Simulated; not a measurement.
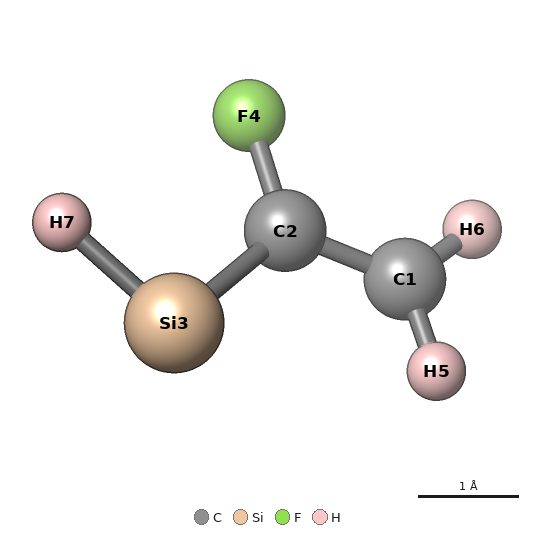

Orthographic view. Depth is shown by fading: the farther an atom, the more it takes the colour of the background. The geometry was computed by an optimisation with PBE0-D4/def2-TZVP. No frequency run is at hand to confirm it as a minimum.

Give the geometry as a Z-matrix, atoms in numerical order, with these reference atoms: 2 to 1; 3 to 2, 1; 4 to 2, 1, 3; 5 to 1, 2, 4; 6 to 1, 5, 2; 7 to 3, 2, 1.

```
C  
C    1   1.337
Si   2   1.885   1   119.8
F    2   1.350   1   117.6   3   180.0
H    1   1.082   2   119.1   4   180.0
H    1   1.086   5   118.6   2   179.9
H    3   1.523   2    94.3   1  -179.9
```

Time and hardware: the PBE0-D4/def2-TZVP run behind this (7 atoms in its input) took 32 s on 2 threads of Arm Neoverse V1. The host was shared, and the program was a development build.
